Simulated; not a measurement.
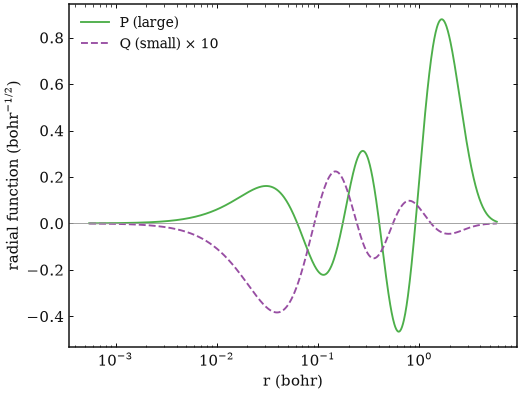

System: U³⁺ (Z = 92, 89 electrons), configuration [Rn] 5f3 (open shells shared over both j by 2j + 1). All numbers are computed, not measured: Dirac Kohn-Sham, PBE, spin-unpolarised, spherical densities, point nucleus (the in-house radial solver).

```
Z 92
configuration [Rn] 5f3
relativity Dirac
functional pbe,pbe
spin unpolarised
j_filling average
nucleus point
c 137.035999084
```

The plot shows the large and small radial components of the 6p3/2 spinor.

### What does the plot show?

The spinor has κ = −2: the large component has l = 1 and 4 radial nodes (r = 0.0623, 0.175, 0.402 and 0.914 bohr), the small one has l = 2. The small component carries 0.019 % of the norm; ⟨r⟩ = 1.85 bohr and the eigenvalue is −43.1 eV.

The run behind this took 0.2 s (wall time) on one thread (processor not recorded).
